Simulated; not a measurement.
# Zr2Si2C: what a guessed cell relaxes into, part 3 of 3

Where does this trial cell of Zr2Si2C go when cell and atoms are let free?

DFT PBE, scalar-relativistic, plane waves, PAW. The steps go on from the part before.

### 4 Spin check on a coarse mesh

input.yaml reads:

```yaml
crystal:
  lattice:
    - [4.7835656286, 0.0, 0.0]
    - [0.0, 4.7835656286, 0.0]
    - [0.0, 0.0, 4.4184421645]
  atoms:
    - { symbol: Zr, position: [0.0, 0.5, 0.5], spin: 1.0 }
    - { symbol: Zr, position: [0.5, 0.0, 0.5], spin: 1.0 }
    - { symbol: Si, position: [0.5, 0.5, 0.244721552] }
    - { symbol: Si, position: [0.5, 0.5, 0.755278448] }
    - { symbol: C, position: [0.0, 0.0, 0.0] }
basis:
  ecutwfc: 420
kpoints:
  mp_grid: { grid: [4, 4, 4] }
hamiltonian:
  xc: pbe
scf:
  occupations: { method: gaussian, width: 0.1 }
  lower_state_search: "off"
output:
  forces: true
  stress: true
  eigenvalues: true
  populations: true
magnetization:
  spin_polarized: true
```

Command:

```
> dft run input.yaml --threads 1 --pin off --max-ram 2560MiB --backend cpu --events-out ev --progress --plain --runs-dir out
```

The program printed, cut to the lines that bear on the results:

```text
[...]
SCF converged after 18 iterations
Magnetization: -0.0000 μB (18.0000 up, 18.0000 down)
Absolute magnetization: 0.0000 μB (∫|ρ↑−ρ↓|, with the PAW one-centre terms)
Spin contamination: 0.0000 ħ² per cell (⟨S²⟩ above its minimum at these occupations)
[...]
        0.000000      -0.028218       0.000000
        0.000000       0.000000      -0.180556
  P = ⅓ Tr σ = -0.0790 GPa (-0.790 kbar)
--- Band table (eV; the first three rows and the last of 36) ---
[... band rows left out ...]
[...]
--- Löwdin populations: 5 sites ---
  site symbol       q [e]    m [muB]
     0     Zr     11.4344    -0.0000
     1     Zr     11.4344    -0.0000
     2     Si      4.0770    -0.0000
     3     Si      4.0770    -0.0000
     4      C      4.6799    -0.0000
  spilling = 0.008262 (of n_electrons = 36.000000)
```

It took 4.9 s on 1 thread of AMD EPYC 9R45 (Zen 5), shared host; peak memory 0.45 GiB.

Per atom:

```
atom  Löwdin electrons
 Zr1             11.43
 Zr2             11.43
 Si3              4.08
 Si4              4.08
  C5              4.68
```

The Löwdin counts miss 0.30 of the 36 electrons, which the atomic orbitals do not span, so they are no charges.

The same cell is solved with trial moments on Zr. The largest site moment that stays is 0.00 μB and the cell's total 0.00 μB. The workflow keeps spin only above 0.25 μB on a site, so the next run goes without spin.

### 5 Relaxation on the finer mesh

The end of the coarse run is made exact in the group found at a tolerance of 0.06 Å and reduced to its primitive cell.

input.yaml reads:

```yaml
crystal:
  lattice:
    - [4.7835656286, 0.0, 0.0]
    - [0.0, 4.7835656286, 0.0]
    - [0.0, 0.0, 4.4184421645]
  atoms:
    - { symbol: Zr, position: [0.0, 0.5, 0.5] }
    - { symbol: Zr, position: [0.5, 0.0, 0.5] }
    - { symbol: Si, position: [0.5, 0.5, 0.244721552] }
    - { symbol: Si, position: [0.5, 0.5, 0.755278448] }
    - { symbol: C, position: [0.0, 0.0, 0.0] }
basis:
  ecutwfc: 420
kpoints:
  mp_grid: { grid: [8, 8, 8] }
hamiltonian:
  xc: pbe
scf:
  occupations: { method: gaussian, width: 0.1 }
output:
  forces: true
  stress: true
  eigenvalues: true
  write_density: true
  write_potential: true
  elf: true
  volumetric_format: npy
relax:
  adjacent_minimum: "off"
  f_tol: 0.01
  max_steps: 80
  cell: { stress_tol: 0.05 }
```

Command:

```
> dft run input.yaml --threads 1 --pin off --max-ram 2560MiB --backend cpu --events-out ev --progress --plain --runs-dir out
```

The program printed, cut to the lines that bear on the results:

```text
Warning: RAYON_NUM_THREADS=1 ignored (pool sized by the plan → 1); use --threads N
[...]
[... 5 set-up lines as earlier in the session ...]
[...]
Crystal: 5 atoms, lattice volume = 101.105 Å³
[...]
  cell:  # Å, volume = 101.0289 Å³
    - [4.784509146164674, 3.089973102432016e-36, 0.0]
    - [3.089973102432016e-36, 4.784509146164674, 0.0]
    - [0.0, 0.0, 4.413373878028352]
  atoms:
    - { symbol: Zr, position: [-2.1231591619402506e-37, 0.5, 0.49999999999999994] }
    - { symbol: Zr, position: [0.5, 4.3249538483968037e-38, 0.49999999999999994] }
    - { symbol: Si, position: [0.5, 0.5, 0.24474342658403436] }
    - { symbol: Si, position: [0.5, 0.5, 0.7552565734159654] }
    - { symbol: C, position: [6.290841961304447e-38, -2.5556545467799315e-38, -6.134527352177049e-22] }
```

Run time: 19 s. Hardware: 1 thread of AMD EPYC 9R45 (Zen 5), shared host; peak memory 0.51 GiB.

Relaxation path:

```
step  E - E(step 1) (eV/cell)  largest force component (eV/Å)  pressure (GPa)  volume (Å³)
   1                   0.0000                          0.0114           -0.05       101.11
   2                  -0.0001                          0.0033           -0.03       101.08
   3                  -0.0001                          0.0009            0.01       101.03
   4                  -0.0001                          0.0009            0.01       101.03
```

Step 1 is the start. Step 4 repeats the geometry before it on a plane-wave basis chosen anew for that cell, so its energy need not be comparable with the rows above.

|  | before | after | change |
| --- | --- | --- | --- |
| a (Å) | 4.784 | 4.785 | 0.0 % |
| b (Å) | 4.784 | 4.785 | 0.0 % |
| c (Å) | 4.418 | 4.413 | -0.1 % |
| volume (Å³/atom) | 20.22 | 20.21 | -0.1 % |
| shortest distance (Å) | 2.163 | 2.160 | -0.1 % |
| space group (0.01 Å) | P4/mmm | P4/mmm | same |

Forces and stress were held to the start's 16 operations: a distortion of lower symmetry was not tested.

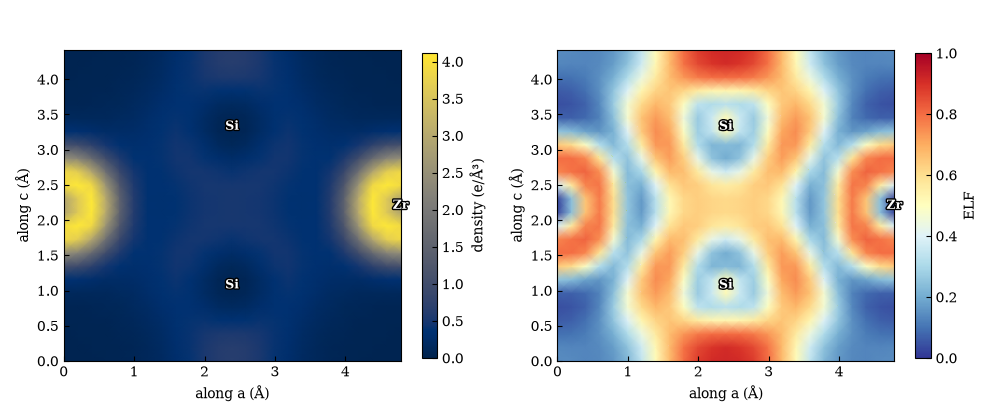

Density (left) and ELF (right) in a lattice plane of the grid's cell (edges 4.78 and 4.41 Å, at 0.500 of the third edge), which holds Zr and Si. Only atoms in the plane are labelled. Both are smooth fields of the valence electrons: close to the nuclei they are not physical.

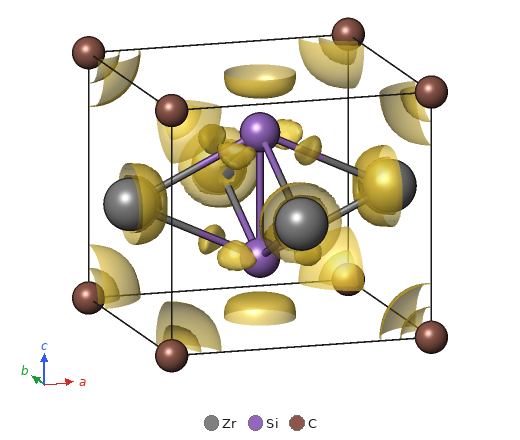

Surface of ELF = 0.78, drawn in one cell.

The highest ELF values outside the cores: 0.92 on the Si–Si line, 1.1 Å from Si; 0.84 in the shell around C, 0.7 Å from C; 0.80 beside Si, off the lines to its neighbours, 1.0 Å from Si.

### 6 Changed: ecutrho_ratio 8, preconditioner resta

input.yaml reads:

```yaml
crystal:
  lattice:
    - [4.7845091462, 0.0, 0.0]
    - [0.0, 4.7845091462, 0.0]
    - [0.0, 0.0, 4.413373878]
  atoms:
    - { symbol: Zr, position: [0.0, 0.5, 0.5] }
    - { symbol: Zr, position: [0.5, 0.0, 0.5] }
    - { symbol: Si, position: [0.5, 0.5, 0.2447434266] }
    - { symbol: Si, position: [0.5, 0.5, 0.7552565734] }
    - { symbol: C, position: [0.0, 0.0, 0.0] }
basis:
  ecutwfc: 420
  ecutrho_ratio: 8
kpoints:
  mp_grid: { grid: [8, 8, 8] }
hamiltonian:
  xc: pbe
scf:
  occupations: { method: gaussian, width: 0.1 }
  mixing: { preconditioner: resta }
output:
  forces: true
  eigenvalues: true
  stress: true
```

Command:

```
> dft run input.yaml --threads 1 --pin off --max-ram 2560MiB --backend cpu --events-out ev --progress --plain --runs-dir out
```

The program printed, cut to the lines that bear on the results:

```text
Warning: RAYON_NUM_THREADS=1 ignored (pool sized by the plan → 1); use --threads N
[...]
[... 5 set-up lines as earlier in the session ...]
[...]
Crystal: 5 atoms, lattice volume = 101.029 Å³
[...]
  atom   2  Zr     0.00000000    -0.00000000    -0.00000000
  atom   3  Si    -0.00000000     0.00000000     0.00089398
  atom   4  Si     0.00000000     0.00000000    -0.00089398
  atom   5  C     -0.00000000     0.00000000     0.00000000
[...]
--- Stress (GPa, compression-positive) ---
        0.009199      -0.000000       0.000000
       -0.000000       0.009199       0.000000
        0.000000       0.000000       0.002944
  P = ⅓ Tr σ = 0.0071 GPa (0.071 kbar)
--- Band table (eV; the first three rows and the last of 75) ---
[... band rows left out ...]
[...]
```

Run time: 5.9 s. Hardware: 1 thread of AMD EPYC 9R45 (Zen 5), shared host; peak memory 0.57 GiB.

| run | ending | energy change | pressure (GPa) | gap (eV) | force (eV/Å) | cycles | time |
| --- | --- | --- | --- | --- | --- | --- | --- |
| step 5 | converged | 0 | 0.0 | 0.00 | 0.00 | - | 19 s |
| variant | converged | 0.0 meV/atom | 0.0 | 0.00 | 0.00 | 8 | 5.9 s |

Changing the numerical grids and mixing hardly moves the energy: 0.0 meV/atom.

### 7 Summary of results

The summary covers parts 1 to 3. Changes of volume or cell count from the first structure of part 1.

| quantity | value |
| --- | --- |
| symmetry at the end (tolerance 0.05 Å) | space group P4/mmm (No. 123) |
| conventional cell | a = 4.785 Å, b = 4.785 Å, c = 4.413 Å, α = 90.00°, β = 90.00°, γ = 90.00° |
| volume | 20.21 Å³/atom |
| energy over the elements | +1.18 eV/atom |
| gap on the mesh | none (metal) |

What this shows: The space group P4/mmm (No. 123) is kept, and the volume per atom grows by 19.7 % from the first guess. The formation energy is positive, so the separate elements lie lower. No finished test with a distortion of lower symmetry is shown, so the end may be a saddle point. Other magnetic orders were not searched.
